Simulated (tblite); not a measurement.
**Run report: CH₁₀O₂Si₄, geometry relaxation**

System: CH₁₀O₂Si₄.
Method: GFN2-xTB geometry optimisation, gas phase (tblite 0.8.0).

It belongs to a series of runs on one base structure; here: H on Si replaced by OCHO.

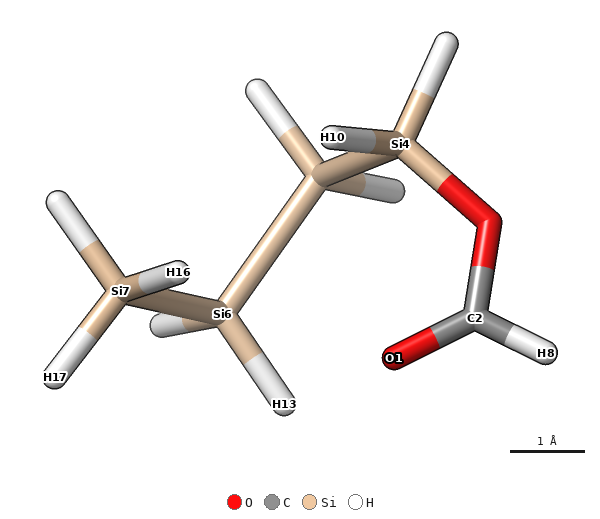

Fig. 1: The input geometry (stick view, seen at a tilt; atoms are numbered from 1 in the order of the input).

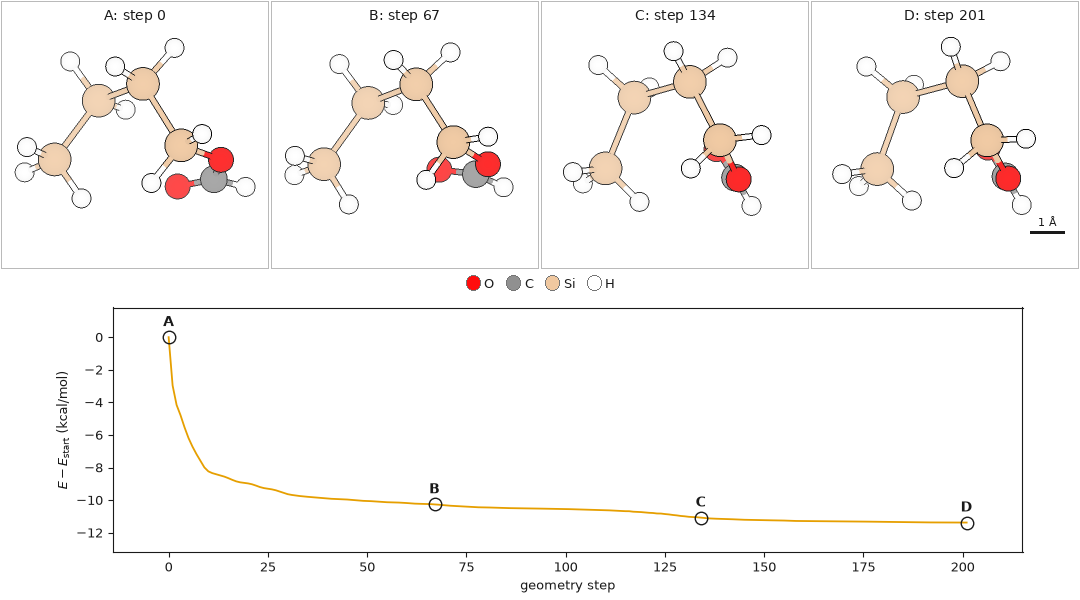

Fig. 2: Frames of the relaxation (ball-and-stick view, seen at a tilt) above the curves, on which the letters mark them (steps are counted from 0).

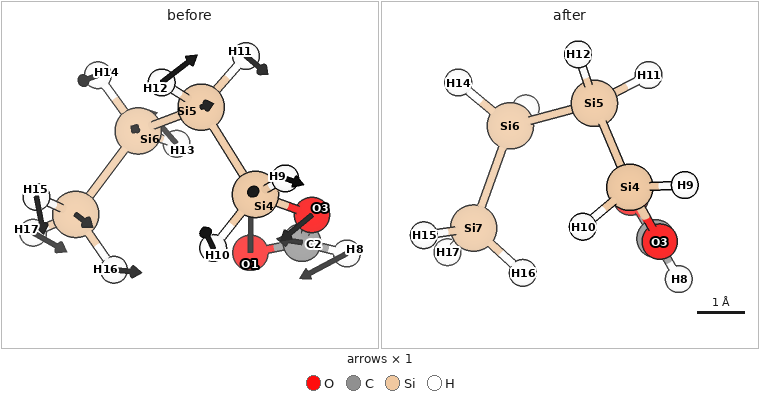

Fig. 3: Before (left) and after (right) the relaxation, at one scale (ball-and-stick view, seen at a tilt). The black arrows give the displacements, at true length. After 201 geometry steps the energy has fallen by 11.4 kcal/mol. Largest force component: 2.1 eV/Å at the start, 0.008 eV/Å at the end. The largest moves after the best rigid fit, 1.18 Å, are those of O1 and H8. By element the largest moves are O 1.18 Å, H 1.17 Å, C 0.60 Å, Si 0.58 Å. Distances before and after: C2–O3 1.366 → 1.287 Å, O3–Si4 1.642 → 1.708 Å, Si5–Si6 2.293 → 2.330 Å, Si4–H9 1.496 → 1.464 Å. Among the angles that change: Si5–Si4–H9 107.3° → 124.2°, O3–Si4–H10 110.9° → 99.0°, O3–Si4–H9 107.4° → 96.1°. (Atoms are counted from 1 in the order of the input.)

The input and output of the run follow.

Input file:
```
{"job": {"kind": "relax", "xc": "GFN2-xTB", "basis": "xTB"}, "charge": 0, "multiplicity": 1}
O     -1.609600     1.212900    -1.319100
C     -2.603800     0.851500    -0.701900
O     -2.606400     0.306900     0.550300
Si    -1.258800     0.123900     1.469600
Si     0.113800    -1.562200     0.729300
Si     1.182900    -0.950300    -1.204900
Si     2.253000     1.045300    -0.817900
H     -3.623900     0.903600    -1.072400
H     -1.704300    -0.239600     2.850300
H     -0.535400     1.403200     1.605300
H     -0.679700    -2.806400     0.492400
H      1.127300    -1.885200     1.766500
H      0.224900    -0.877500    -2.331600
H      2.189800    -2.000300    -1.563800
H      3.243300     0.875100     0.280000
H      1.301700     2.099700    -0.365600
H      2.978200     1.511500    -2.023400
```

The first line tells a small driver script what to run in tblite; the rest is the geometry in Å.

Launched with:
```bash
OMP_NUM_THREADS=1 python <driver script> task.json out
```

Output:
```
step      E/eV     max force
  0    -606.67555    2.646
  1    -606.80418    2.826
  2    -606.85586    1.209
  3    -606.88349    0.536
  4    -606.91538    0.632
  5    -606.94384    0.795
  6    -606.96676    0.533
  7    -606.98660    0.425
  8    -607.00460    0.400
  9    -607.02213    0.534
 10    -607.03265    0.297
 11    -607.03737    0.170
 12    -607.04042    0.153
 13    -607.04325    0.191
 14    -607.04656    0.157
 15    -607.05060    0.205
 16    -607.05514    0.238
 17    -607.05921    0.195
 18    -607.06182    0.129
 19    -607.06327    0.089
 20    -607.06470    0.117
 21    -607.06702    0.153
 22    -607.07055    0.185
 23    -607.07445    0.185
 24    -607.07719    0.128
 25    -607.07891    0.094
 26    -607.08052    0.093
 27    -607.08301    0.134
 28    -607.08654    0.178
 29    -607.09034    0.159
 30    -607.09338    0.121
 31    -607.09537    0.102
 32    -607.09687    0.089
 33    -607.09827    0.080
 34    -607.09941    0.108
 35    -607.10036    0.106
 36    -607.10125    0.090
 37    -607.10224    0.067
 38    -607.10292    0.069
 39    -607.10385    0.090
 40    -607.10478    0.087
 41    -607.10567    0.069
 42    -607.10626    0.062
 43    -607.10663    0.042
 44    -607.10700    0.058
 45    -607.10761    0.076
 46    -607.10856    0.080
 47    -607.10973    0.083
 48    -607.11063    0.067
 49    -607.11114    0.045
 50    -607.11150    0.061
 51    -607.11196    0.069
 52    -607.11269    0.075
 53    -607.11357    0.087
 54    -607.11434    0.093
 55    -607.11480    0.066
 56    -607.11508    0.036
 57    -607.11536    0.041
 58    -607.11573    0.079
 59    -607.11624    0.116
 60    -607.11695    0.133
 61    -607.11780    0.109
 62    -607.11855    0.086
 63    -607.11901    0.051
 64    -607.11925    0.035
 65    -607.11948    0.046
 66    -607.11986    0.060
 67    -607.12048    0.069
 68    -607.12136    0.082
 69    -607.12234    0.073
 70    -607.12329    0.075
 71    -607.12416    0.076
 72    -607.12476    0.061
 73    -607.12534    0.048
 74    -607.12582    0.047
 75    -607.12634    0.079
 76    -607.12700    0.088
 77    -607.12771    0.067
 78    -607.12825    0.047
 79    -607.12855    0.041
 80    -607.12872    0.037
 81    -607.12889    0.029
 82    -607.12913    0.050
 83    -607.12947    0.063
 84    -607.12989    0.063
 85    -607.13027    0.048
 86    -607.13052    0.031
 87    -607.13065    0.024
 88    -607.13074    0.027
 89    -607.13082    0.023
 90    -607.13092    0.033
 91    -607.13110    0.041
 92    -607.13135    0.041
 93    -607.13160    0.035
 94    -607.13185    0.037
 95    -607.13202    0.028
 96    -607.13212    0.020
 97    -607.13220    0.023
 98    -607.13231    0.028
 99    -607.13250    0.042
100    -607.13280    0.063
101    -607.13322    0.081
102    -607.13353    0.067
103    -607.13388    0.044
104    -607.13402    0.036
105    -607.13431    0.042
106    -607.13458    0.075
107    -607.13500    0.097
108    -607.13535    0.087
109    -607.13568    0.097
110    -607.13608    0.062
111    -607.13643    0.224
112    -607.13704    0.061
113    -607.13761    0.150
114    -607.13832    0.102
115    -607.13860    0.358
116    -607.13871    0.243
117    -607.14001    0.055
118    -607.14042    0.243
119    -607.14104    0.127
120    -607.14205    0.088
121    -607.14294    0.078
122    -607.14347    0.231
123    -607.14474    0.114
124    -607.14493    0.288
125    -607.14624    0.124
126    -607.14724    0.071
127    -607.14870    0.119
128    -607.14981    0.448
129    -607.15133    0.082
130    -607.15226    0.064
131    -607.15357    0.246
132    -607.15427    0.077
133    -607.15467    0.048
134    -607.15571    0.109
135    -607.15679    0.110
136    -607.15778    0.059
137    -607.15834    0.073
138    -607.15874    0.073
139    -607.15906    0.047
140    -607.15936    0.059
141    -607.15974    0.072
142    -607.16011    0.076
143    -607.16066    0.075
144    -607.16112    0.070
145    -607.16148    0.048
146    -607.16173    0.054
147    -607.16195    0.082
148    -607.16217    0.040
149    -607.16239    0.040
150    -607.16263    0.034
151    -607.16283    0.029
152    -607.16297    0.027
153    -607.16311    0.026
154    -607.16328    0.035
155    -607.16355    0.048
156    -607.16395    0.060
157    -607.16437    0.066
158    -607.16465    0.053
159    -607.16480    0.028
160    -607.16490    0.029
161    -607.16499    0.025
162    -607.16508    0.039
163    -607.16516    0.036
164    -607.16524    0.040
165    -607.16533    0.034
166    -607.16542    0.034
167    -607.16552    0.028
168    -607.16560    0.032
169    -607.16569    0.033
170    -607.16578    0.038
171    -607.16586    0.038
172    -607.16594    0.035
173    -607.16604    0.029
174    -607.16615    0.029
175    -607.16629    0.028
176    -607.16645    0.024
177    -607.16660    0.024
178    -607.16672    0.025
179    -607.16683    0.026
180    -607.16697    0.026
181    -607.16714    0.027
182    -607.16735    0.030
183    -607.16756    0.041
184    -607.16778    0.044
185    -607.16799    0.037
186    -607.16816    0.034
187    -607.16828    0.024
188    -607.16834    0.017
189    -607.16839    0.016
190    -607.16845    0.015
191    -607.16852    0.015
192    -607.16857    0.021
193    -607.16862    0.020
194    -607.16866    0.017
195    -607.16871    0.019
196    -607.16876    0.019
197    -607.16881    0.017
198    -607.16885    0.012
199    -607.16887    0.012
200    -607.16889    0.011
201    -607.16890    0.009
```

Trajectory as extended XYZ (Å, eV, eV/Å), 6 of the 202 frames kept, from step=0 to step=201:
```
17
Properties=species:S:1:pos:R:3:forces:R:3 step=0 energy=-606.67555
O    -1.6096    1.2129   -1.3191   -2.0170  -0.8490   1.4870
C    -2.6038    0.8515   -0.7019    2.0160  -0.1820   0.7100
O    -2.6064    0.3069    0.5503   -0.2640   1.0190  -2.1260
Si   -1.2588    0.1239    1.4696    1.0470  -0.2920   1.3050
Si    0.1138   -1.5622    0.7293   -0.2100  -0.4540  -0.1000
Si    1.1829   -0.9503   -1.2049    0.2820  -0.2420  -0.4190
Si    2.2530    1.0453   -0.8179    0.1170   0.4230  -0.0010
H    -3.6239    0.9036   -1.0724   -0.2060   0.0690  -0.1770
H    -1.7043   -0.2396    2.8503   -0.3310   0.3490  -0.6140
H    -0.5354    1.4032    1.6053   -0.3050  -0.0880  -0.1190
H    -0.6797   -2.8064    0.4924    0.1960   0.1810   0.2260
H     1.1273   -1.8852    1.7665   -0.3160   0.0100  -0.1110
H     0.2249   -0.8775   -2.3316    0.2140  -0.0870   0.1140
H     2.1898   -2.0003   -1.5638   -0.3150   0.2490  -0.0520
H     3.2433    0.8751    0.2800   -0.1850   0.1150  -0.2720
H     1.3017    2.0997   -0.3656    0.3850  -0.2610  -0.1870
H     2.9782    1.5115   -2.0234   -0.1090   0.0400   0.3350
17
Properties=species:S:1:pos:R:3:forces:R:3 step=40 energy=-607.10478
O    -1.3716    0.7826   -1.1231   -0.0080   0.0260  -0.0380
C    -2.4423    0.7123   -0.5794    0.0060  -0.0150   0.0250
O    -2.6266    0.3664    0.6519    0.0170   0.0090  -0.0280
Si   -1.2797    0.0609    1.6545   -0.0120   0.0000   0.0310
Si    0.0352   -1.5694    0.6717   -0.0090   0.0860   0.0070
Si    1.1601   -0.8809   -1.2525    0.0250   0.0730   0.0000
Si    2.2837    1.1249   -0.9273   -0.0380  -0.0540  -0.0370
H    -3.3905    0.9417   -1.1004    0.0360  -0.0100   0.0340
H    -2.0814   -0.1173    2.8670    0.0070  -0.0070  -0.0390
H    -0.6341    1.3765    1.7591   -0.0060  -0.0370   0.0200
H    -0.7800   -2.7831    0.4774   -0.0360  -0.0230   0.0120
H     0.9887   -1.9715    1.7241   -0.0110  -0.0260   0.0030
H     0.2768   -0.8847   -2.4256    0.0250  -0.0090   0.0350
H     2.1376   -1.9412   -1.5802    0.0310  -0.0110  -0.0110
H     3.2732    0.9828    0.1517   -0.0090   0.0030  -0.0110
H     1.4076    2.2253   -0.5276   -0.0080   0.0010  -0.0070
H     3.0363    1.5867   -2.0982   -0.0110  -0.0060   0.0050
17
Properties=species:S:1:pos:R:3:forces:R:3 step=80 energy=-607.12872
O    -1.1865    0.7839   -1.0967   -0.0050  -0.0170  -0.0070
C    -2.2647    0.8175   -0.5646    0.0070   0.0060  -0.0050
O    -2.5126    0.4942    0.6601    0.0150   0.0160   0.0020
Si   -1.2959   -0.0067    1.7434   -0.0150   0.0070  -0.0050
Si   -0.0106   -1.6054    0.6839   -0.0020  -0.0140   0.0070
Si    1.2217   -0.9143   -1.1713    0.0150  -0.0150  -0.0080
Si    2.1688    1.1928   -1.0517    0.0040  -0.0010  -0.0120
H    -3.1761    1.1374   -1.1016   -0.0080   0.0150   0.0060
H    -2.2341   -0.2750    2.8321   -0.0030  -0.0020   0.0090
H    -0.5977    1.2395    2.0815   -0.0090   0.0060  -0.0140
H    -0.9164   -2.7250    0.3496   -0.0070  -0.0090   0.0060
H     0.8268   -2.1795    1.7541    0.0220  -0.0170  -0.0020
H     0.4103   -1.0948   -2.3820   -0.0080  -0.0050  -0.0040
H     2.2876   -1.9297   -1.3537   -0.0030   0.0360   0.0070
H     3.1940    1.2342    0.0028   -0.0140   0.0110  -0.0070
H     1.2229    2.2659   -0.7535    0.0030  -0.0070   0.0230
H     2.8555    1.5772   -2.2893    0.0090  -0.0070   0.0050
17
Properties=species:S:1:pos:R:3:forces:R:3 step=121 energy=-607.14294
O    -1.2879    0.3434   -1.2587   -0.0250   0.0020   0.0470
C    -2.1087    0.9128   -0.5882    0.0210  -0.0310   0.0300
O    -2.2238    0.8596    0.6958    0.0400  -0.0200  -0.0230
Si   -1.2394   -0.0188    1.7745    0.0420   0.0200  -0.0200
Si   -0.0742   -1.6659    0.6457    0.0140  -0.0500  -0.0150
Si    1.2865   -0.9929   -1.1264   -0.0110   0.0390   0.0060
Si    1.9646    1.2198   -1.1000   -0.0180   0.0140   0.0190
H    -2.8836    1.5585   -1.0392   -0.0200   0.0240  -0.0180
H    -2.3038   -0.2996    2.7371   -0.0360  -0.0070   0.0040
H    -0.4323    1.0648    2.3502   -0.0160   0.0020  -0.0410
H    -1.0331   -2.7233    0.2546    0.0040   0.0780  -0.0030
H     0.6934   -2.3424    1.7136    0.0120  -0.0110  -0.0060
H     0.6746   -1.3638   -2.4093    0.0250  -0.0160   0.0280
H     2.5126   -1.8239   -1.0812   -0.0250  -0.0300  -0.0050
H     3.0038    1.4367   -0.0830   -0.0110   0.0050  -0.0070
H     0.8986    2.1737   -0.7769    0.0030  -0.0170   0.0110
H     2.5456    1.6732   -2.3657    0.0010   0.0020  -0.0070
17
Properties=species:S:1:pos:R:3:forces:R:3 step=161 energy=-607.16499
O    -1.4442    0.0079   -1.1916    0.0200  -0.0090  -0.0130
C    -1.9580    0.9007   -0.5681    0.0060   0.0010   0.0110
O    -1.9321    1.0482    0.7102    0.0050  -0.0030   0.0010
Si   -1.1485   -0.0061    1.8027    0.0050   0.0080  -0.0060
Si   -0.1564   -1.6978    0.5796   -0.0090  -0.0010  -0.0140
Si    1.3654   -1.0191   -1.0507    0.0010   0.0050   0.0140
Si    1.8007    1.2542   -1.1235    0.0030  -0.0130  -0.0030
H    -2.5259    1.7060   -1.0688   -0.0190   0.0050   0.0040
H    -2.2965   -0.2292    2.6840   -0.0100   0.0020   0.0180
H    -0.2857    0.9783    2.4609   -0.0030   0.0120  -0.0040
H    -1.2184   -2.5697    0.0519    0.0010   0.0040  -0.0040
H     0.4829   -2.5615    1.6010    0.0060  -0.0060  -0.0010
H     0.9479   -1.5202   -2.3662    0.0030   0.0000  -0.0170
H     2.6417   -1.7298   -0.8212    0.0010  -0.0070   0.0060
H     2.8549    1.6379   -0.1777    0.0020   0.0040   0.0040
H     0.6311    2.0613   -0.7481    0.0030   0.0000  -0.0020
H     2.2342    1.7510   -2.4315   -0.0140   0.0000   0.0060
17
Properties=species:S:1:pos:R:3:forces:R:3 step=201 energy=-607.16890
O    -1.4041    0.0544   -1.2126   -0.0050   0.0030   0.0020
C    -2.0164    0.8702   -0.5726    0.0000   0.0010  -0.0010
O    -2.0082    0.9966    0.7080   -0.0030   0.0040   0.0000
Si   -1.1108    0.0227    1.7864   -0.0010  -0.0040  -0.0020
Si   -0.1798   -1.6964    0.5512    0.0020  -0.0030   0.0080
Si    1.3905   -1.0284   -1.0354    0.0050  -0.0050  -0.0010
Si    1.8168    1.2465   -1.0909   -0.0030   0.0030  -0.0040
H    -2.6760    1.6132   -1.0580   -0.0010  -0.0010  -0.0020
H    -2.1840   -0.1553    2.7666   -0.0040  -0.0020   0.0010
H    -0.2096    1.0467    2.3243    0.0020   0.0020   0.0020
H    -1.2710   -2.5113   -0.0078    0.0020  -0.0010  -0.0010
H     0.4083   -2.6081    1.5624   -0.0010   0.0020  -0.0070
H     1.0193   -1.5297   -2.3663    0.0040   0.0030   0.0060
H     2.6566   -1.7427   -0.7611   -0.0030  -0.0020   0.0000
H     2.9143    1.6235   -0.1926    0.0030  -0.0020   0.0000
H     0.6657    2.0453   -0.6476    0.0050   0.0010   0.0020
H     2.1815    1.7648   -2.4110   -0.0030   0.0000  -0.0040
```

Key numbers:

```json
{"quantity": "outcome", "value": "converged"}
{"quantity": "total energy", "value": "−607.1689 eV"}
{"quantity": "hardware", "value": "1 CPU thread, shared host"}
{"quantity": "wall time", "value": "1.6 s"}
{"quantity": "peak memory", "value": "0.18 GiB"}
```

Hardware used: one thread of Arm Neoverse V2. The machine was shared with other jobs.
